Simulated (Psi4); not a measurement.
# Property calculation, with input and output: CH3ClF2Si (part 1 of 2)

CH3ClF2Si, SMILES C[Si](F)(F)Cl, computed with HF/pcseg-4, RHF (Psi4 1.11).

The geometry comes from this level: PBE0-D4/def2-TZVP.

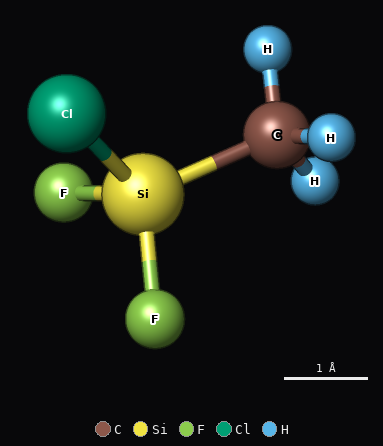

*The structure (ball-and-stick view, seen at a tilt).*

Bond lengths as drawn: Cl–Si 2.03 Å, C–H 1.09 Å, C–Si 1.83 Å and F–Si 1.58 Å.

The input (run.py)
```python
import psi4

psi4.set_memory('1600 MB')
psi4.set_num_threads(1)
psi4.set_output_file('ch3clf2si.out', False)

geom = psi4.geometry("""
0 1
C     -1.52784357    -0.56502811     0.96791772
Si     1.30504486     0.28610454    -0.82996771
F      3.75488581    -0.89251765     0.41403899
F      1.16444924    -0.78537018    -3.61731375
Cl     1.81999523     4.07897384    -1.05994738
H     -1.73306783    -2.61802657     1.03897142
H     -1.39877528     0.15193398     2.89770604
H     -3.21026674     0.23583782     0.08333692
units bohr
symmetry c1
""")

psi4.set_options({
    'basis': 'pcseg-4',
    'puream': True,
    'scf_type': 'df',
})

e, wfn = psi4.energy("hf", return_wfn=True)
psi4.oeprop(wfn, "DIPOLE", "QUADRUPOLE", "MULLIKEN_CHARGES", "LOWDIN_CHARGES", title="HF")
print('E =', round(e, 9))
for k, v in sorted(psi4.core.scalar_variables().items()):
    print(f'{k:45s} {v:18.10f}')
```

Hardware: 1 thread of Intel Xeon @ 2.60GHz (Ice Lake), 24 GiB of memory available, shared host.

Launch command:
```bash
python run.py
```

What the program printed
```
Psi4 1.11 release

   => Loading Basis Set <=

    Name: PCSEG-4
    Role: ORBITAL
    Keyword: BASIS

         ---------------------------------------------------------
                                   SCF
                              RHF Reference
                        1 Threads,   1525 MiB Core
         ---------------------------------------------------------

  ==> Geometry <==

    Molecular point group: c1
    Full point group: C1

    Geometry (in Bohr), charge = 0, multiplicity = 1:

       Center              X                  Y                   Z               Mass
    ------------   -----------------  -----------------  -----------------  -----------------
         C           -2.984200188399    -1.511306073012     1.877457204389    12.000000000000
         SI          -0.151311758399    -0.660173423012     0.079571774389    27.976926534650
         F            2.298529191601    -1.838795613012     1.323578474389    18.998403162730
         F           -0.291907378399    -1.731648143012    -2.707774265611    18.998403162730
         CL           0.363638611601     3.132695876988    -0.150407895611    34.968852682000
         H           -3.189424448399    -3.564304533012     1.948510904389     1.007825032230
         H           -2.855131898399    -0.794343983012     3.807245524389     1.007825032230
         H           -4.666623358399    -0.710440143012     0.992876404389     1.007825032230

  Running in c1 symmetry.

  Rotational constants: A =      0.12511  B =      0.08022  C =      0.07680 [cm^-1]
  Rotational constants: A =   3750.73729  B =   2404.86574  C =   2302.36457 [MHz]
  Nuclear repulsion =  314.840916823137604

  Charge       = 0
  Multiplicity = 1
  Electrons    = 58
  Nalpha       = 29
  Nbeta        = 29

  ==> Algorithm <==

  SCF Algorithm Type is DF.
  DIIS enabled.
  MOM disabled.
  Fractional occupation disabled.
  Guess Type is SAD.
  Energy threshold   = 1.00e-06
  Density threshold  = 1.00e-06
  Integral threshold = 1.00e-12

  ==> Primary Basis <==

  Basis Set: PCSEG-4
    Blend: PCSEG-4
    Number of shells: 170
    Number of basis functions: 696
    Number of Cartesian functions: 926
    Spherical Harmonics?: true
    Max angular momentum: 5

   => Loading Basis Set <=

    Name: (PCSEG-4 AUX)
    Role: JKFIT
    Keyword: DF_BASIS_SCF

  ==> Integral Setup <==

  ==> DiskDFJK: Density-Fitted J/K Matrices <==

    J tasked:                  Yes
    K tasked:                  Yes
    wK tasked:                  No
    Integrals threads:           1
    Memory [MiB]:             1144
    Algorithm:                Disk
    Integral Cache:           NONE
    Schwarz Cutoff:          1E-12
    Fitting Condition:       1E-10

   => Auxiliary Basis Set <=

  Basis Set: (PCSEG-4 AUX)
    Blend: CC-PV5Z-JKFIT
    Number of shells: 233
    Number of basis functions: 1049
    Number of Cartesian functions: 1512
    Spherical Harmonics?: true
    Max angular momentum: 6

  Minimum eigenvalue in the overlap matrix is 1.2153711454E-05.
  Reciprocal condition number of the overlap matrix is 9.6228689723E-07.
    Using symmetric orthogonalization.

  ==> Pre-Iterations <==

  SCF Guess: Superposition of Atomic Densities via on-the-fly atomic UHF (no occupation information).

   -------------------------
    Irrep   Nso     Nmo
   -------------------------
     A        696     696
   -------------------------
    Total     696     696
   -------------------------

  ==> Iterations <==

                           Total Energy        Delta E     RMS |[F,P]|

   @DF-RHF iter SAD:  -986.44662654937974   -9.86447e+02   0.00000e+00
   @DF-RHF iter   1:  -987.17070751496817   -7.24081e-01   8.09316e-04 ADIIS/DIIS
   @DF-RHF iter   2:  -987.27268815039679   -1.01981e-01   4.38077e-04 ADIIS/DIIS
   @DF-RHF iter   3:  -987.30016264465496   -2.74745e-02   6.00090e-05 DIIS
   @DF-RHF iter   4:  -987.30138568688926   -1.22304e-03   2.16682e-05 DIIS
   @DF-RHF iter   5:  -987.30157268772132   -1.87001e-04   5.13597e-06 DIIS
   @DF-RHF iter   6:  -987.30158418974861   -1.15020e-05   1.07670e-06 DIIS
   @DF-RHF iter   7:  -987.30158481717217   -6.27424e-07   2.77657e-07 DIIS
  Energy and wave function converged.

  ==> Post-Iterations <==

    Orbital Energies [Eh]
    ---------------------

    Doubly Occupied:

       1A   -104.797976     2A    -68.827075     3A    -26.305035
       4A    -26.305000     5A    -11.235879     6A    -10.563122
       7A     -8.029738     8A     -8.028844     9A     -8.028840
      10A     -6.204748    11A     -4.313575    12A     -4.313497
      13A     -4.312091    14A     -1.621075    15A     -1.601502
      16A     -1.117924    17A     -0.982561    18A     -0.795398
      19A     -0.733867    20A     -0.706998    21A     -0.703137
      22A     -0.676968    23A     -0.659531    24A     -0.603818
      25A     -0.584984    26A     -0.577714    27A     -0.514095
      28A     -0.489169    29A     -0.479092

    Virtual:

      30A      0.052516    31A      0.074517    32A      0.074890
      33A      0.076032    34A      0.103430    35A      0.106382
      36A      0.107726    37A      0.117024    38A      0.119232
      39A      0.151207    40A      0.185754    41A      0.195218
      42A      0.204206    43A      0.207565    44A      0.218087
      45A      0.248688    46A      0.250439    47A      0.252609
      48A      0.258319    49A      0.272169    50A      0.272889
      51A      0.289364    52A      0.293191    53A      0.310219
      54A      0.320367    55A      0.327823    56A      0.329394
      57A      0.339421    58A      0.349844    59A      0.375947
      60A      0.376316    61A      0.387919    62A      0.394035
      63A      0.419039    64A      0.428265    65A      0.442566
      66A      0.452799    67A      0.466165    68A      0.472911
      69A      0.489535    70A      0.500613    71A      0.516472
      72A      0.529449    73A      0.540567    74A      0.548882
      75A      0.571821    76A      0.583332    77A      0.598993
      78A      0.599787    79A      0.608065    80A      0.625220
      81A      0.650914    82A      0.656114    83A      0.656420
      84A      0.661307    85A      0.676330    86A      0.684724
      87A      0.702898    88A      0.741466    89A      0.741876
      90A      0.770910    91A      0.794124    92A      0.842821
      93A      0.844898    94A      0.855630    95A      0.876061
      96A      0.886067    97A      0.896303    98A      0.912985
      99A      0.917507   100A      0.933587   101A      0.937593
     102A      0.961425   103A      0.962921   104A      0.977576
     105A      0.989105   106A      0.990834   107A      1.011161
     108A      1.022758   109A      1.025467   110A      1.028637
     111A      1.029225   112A      1.052501   113A      1.067717
     114A      1.076919   115A      1.105514   116A      1.106431
     117A      1.126810   118A      1.131821   119A      1.133034
     120A      1.146835   121A      1.147800   122A      1.178659
     123A      1.191614   124A      1.206008   125A      1.254356
     126A      1.263886   127A      1.283326   128A      1.291103
     129A      1.296280   130A      1.307569   131A      1.336464
     132A      1.355027   133A      1.359461   134A      1.380163
     135A      1.394539   136A      1.409923   137A      1.417189
     138A      1.419930   139A      1.439320   140A      1.463182
     141A      1.470604   142A      1.494873   143A      1.502892
     144A      1.510290   145A      1.532889   146A      1.533301
     147A      1.551007   148A      1.555231   149A      1.571733
     150A      1.587371   151A      1.608368   152A      1.619867
     153A      1.621958   154A      1.631784   155A      1.697718
     156A      1.713579   157A      1.729437   158A      1.753249
     159A      1.771738   160A      1.785455   161A      1.791004
     162A      1.842960   163A      1.888720   164A      1.902030
     165A      1.907038   166A      1.931464   167A      1.967257
     168A      1.974819   169A      1.989908   170A      2.014143
     171A      2.040189   172A      2.052259   173A      2.057256
     174A      2.085584   175A      2.148879   176A      2.149821
     177A      2.186007   178A      2.191177   179A      2.246840
     180A      2.258795   181A      2.287834   182A      2.290461
     183A      2.291590   184A      2.336023   185A      2.341384
     186A      2.359759   187A      2.379876   188A      2.394172
     189A      2.409017   190A      2.416945   191A      2.431603
     192A      2.440402   193A      2.470717   194A      2.474363
     195A      2.509902   196A      2.516534   197A      2.550832
     198A      2.576497   199A      2.594795   200A      2.601006
     201A      2.611213   202A      2.637664   203A      2.642476
     204A      2.649302   205A      2.668369   206A      2.689721
     207A      2.700650   208A      2.703139   209A      2.730113
     210A      2.736579   211A      2.748792   212A      2.767308
     213A      2.784707   214A      2.793605   215A      2.799946
     216A      2.843281   217A      2.848911   218A      2.857035
     219A      2.897862   220A      2.907602   221A      2.924029
     222A      2.934469   223A      2.949247   224A      3.000767
     225A      3.011783   226A      3.050295   227A      3.061968
     228A      3.081667   229A      3.086669   230A      3.126972
     231A      3.146541   232A      3.162108   233A      3.164287
     234A      3.177915   235A      3.192473   236A      3.213866
     237A      3.229128   238A      3.263583   239A      3.295409
     240A      3.323655   241A      3.350706   242A      3.364698
     243A      3.389579   244A      3.390474   245A      3.403639
     246A      3.416583   247A      3.428726   248A      3.453793
     249A      3.482926   250A      3.510599   251A      3.524887
     252A      3.534470   253A      3.544806   254A      3.546722
     255A      3.566234   256A      3.583662   257A      3.603182
     258A      3.660389   259A      3.685437   260A      3.720083
     261A      3.736530   262A      3.743762   263A      3.789190
     264A      3.809925   265A      3.823922   266A      3.824925
     267A      3.866361   268A      3.879594   269A      3.928658
     270A      3.942525   271A      3.972590   272A      3.982622
     273A      3.986431   274A      4.036285   275A      4.073595
     276A      4.078181   277A      4.105071   278A      4.121918
     279A      4.151115   280A      4.160453   281A      4.199498
     282A      4.215708   283A      4.252745   284A      4.283203
     285A      4.322533   286A      4.329011   287A      4.369427
     288A      4.389040   289A      4.409754   290A      4.411066
     291A      4.442906   292A      4.472991   293A      4.499693
     294A      4.551158   295A      4.557256   296A      4.608024
     297A      4.608096   298A      4.624470   299A      4.647951
     300A      4.830897   301A      4.870956   302A      4.917902
     303A      4.928994   304A      4.953240   305A      4.970382
     306A      5.016560   307A      5.063644   308A      5.082477
     309A      5.083210   310A      5.184895   311A      5.208772
     312A      5.273216   313A      5.277033   314A      5.295692
     315A      5.314194   316A      5.377418   317A      5.438568
     318A      5.455592   319A      5.475390   320A      5.506795
     321A      5.520134   322A      5.556321   323A      5.587492
     324A      5.591928   325A      5.604459   326A      5.610924
     327A      5.624467   328A      5.629196   329A      5.664815
     330A      5.672894   331A      5.689191   332A      5.738017
     333A      5.793695   334A      5.836037   335A      5.853816
     336A      5.885961   337A      5.887072   338A      5.902450
     339A      5.936333   340A      5.943159   341A      5.960370
     342A      6.001900   343A      6.028400   344A      6.051379
     345A      6.072655   346A      6.087649   347A      6.099392
     348A      6.117355   349A      6.136492   350A      6.139506
     351A      6.140664   352A      6.146194   353A      6.159962
     354A      6.195577   355A      6.208931   356A      6.236808
     357A      6.293676   358A      6.294863   359A      6.312915
     360A      6.329174   361A      6.334275   362A      6.400291
     363A      6.430580   364A      6.457963   365A      6.480087
     366A      6.518499   367A      6.554615   368A      6.582272
     369A      6.598523   370A      6.624111   371A      6.642854
     372A      6.671831   373A      6.688468   374A      6.709459
     375A      6.725066   376A      6.789157   377A      6.803042
     378A      6.832541   379A      6.880542   380A      6.927368
     381A      6.985090   382A      7.033099   383A      7.039688
     384A      7.074524   385A      7.115879   386A      7.120598
     387A      7.162874   388A      7.213708   389A      7.244278
     390A      7.284257   391A      7.290487   392A      7.320670
     393A      7.380430   394A      7.405979   395A      7.454998
     396A      7.465931   397A      7.516816   398A      7.536354
     399A      7.562378   400A      7.573213   401A      7.604436
     402A      7.633308   403A      7.647532   404A      7.664621
     405A      7.671210   406A      7.722636   407A      7.730077
     408A      7.762725   409A      7.821716   410A      7.840171
     411A      7.880485   412A      7.979068   413A      8.055564
```

Cost: the Psi4 run behind this (8 atoms in its input) took 2 min of wall time on one thread of Intel Xeon at 2.6 GHz (Ice Lake). The machine was shared, so the time is rough.
